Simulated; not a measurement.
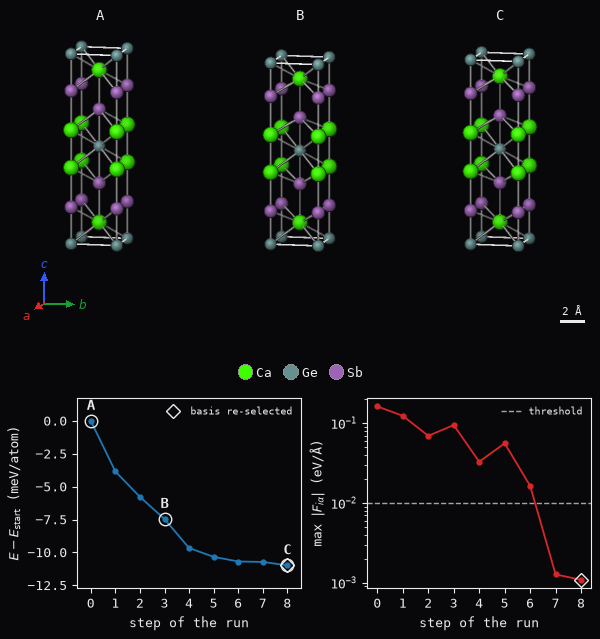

Frames of a relaxation of a crystal of Ca2GeSb2 (built on the K2NiO2-139 type type), marked on the history of the run. Style: ball-and-stick. Shown: the conventional cell (2 times the calculation's cell), slightly off an axis. Lengths and directions refer to the drawn axes.

These are results of DFT, r2SCAN+rVV10, plane waves, PAW, not measurements. Settings: plane-wave cutoff 500 eV; k-point mesh 8 × 8 × 8; occupations fermi dirac; smearing width 0.03 eV; no spin polarisation; cell and atoms relaxed; force threshold 0.01 eV/Å; at most 120 steps.

Question: Describe the path.

Answer: Over 7 accepted moves (8 points after the start) the energy falls by 11.0 meV per atom. Largest force component: 0.16 eV/Å at the start, 0.0011 eV/Å at the end. The pressure goes from 1.24 to 0.02 GPa. The SCF was repeated once at an unchanged geometry on a basis and grid sized afresh for the cell, which shifted the energy by 0.3 meV per atom at most. The largest moves relative to the cell, 0.19 Å, are those of Sb atoms. Largest moves by element: Sb 0.19 Å, Ca 0.09 Å. Ge stays in place. The volume changes by +5.5 %, with a = b 3.951 → 4.119 Å (+4.3 %), c 16.205 → 15.726 Å (−3.0 %). Among the contacts that change: Ge–Sb 3.142 → 2.863 Å, Ca–Ge 3.221 → 3.345 Å, Ca–Ca 3.204 → 3.288 Å, Ca–Sb 3.190 → 3.157 Å. Among the angles between lasting bonds that change: Ca–Sb–Ca 122.3° → 134.6°, Ca–Sb–Ca 118.9° → 112.7°, Ca–Sb–Ge 61.1° → 67.3°. The space group stays I4/mmm (No. 139). From step 0 to 3: Sb atoms move most (0.17 Å), volume +3.4 %, energy −7.5 meV per atom. From step 3 to 8: Ca atoms move most (0.02 Å), volume +2.0 %, energy −3.5 meV per atom.

| step | E − E(0), meV/atom | largest force component, eV/Å | pressure, GPa | volume, Å³/atom | note |
| --- | --- | --- | --- | --- | --- |
| 0 | 0.00 | 0.1622 | 1.24 | 25.298 |  |
| 1 | -3.85 | 0.1236 | -0.40 | 26.146 |  |
| 2 | -5.78 | 0.0694 | -0.26 | 26.144 |  |
| 3 | -7.46 | 0.0946 | 0.83 | 26.158 |  |
| 4 | -9.67 | 0.0329 | -0.01 | 26.376 |  |
| 5 | -10.34 | 0.0559 | -0.33 | 26.721 |  |
| 6 | -10.69 | 0.0164 | -0.01 | 26.703 |  |
| 7 | -10.72 | 0.0013 | 0.01 | 26.683 |  |
| 8 | -10.98 | 0.0011 | 0.02 | 26.683 | same geometry, new basis |

A run of the r2SCAN+rVV10 relaxation behind this (5 atoms in its input) took 2.3 min (wall time) on 2 threads of AMD EPYC 7R13 (Zen 3), with a peak memory of 1.2 GiB. Command: `dft run input.yaml --threads 2 --pin off --max-ram 18432MiB --backend cpu --events-out ev --progress --plain --runs-dir out`. The host was shared, and the program was a development build.
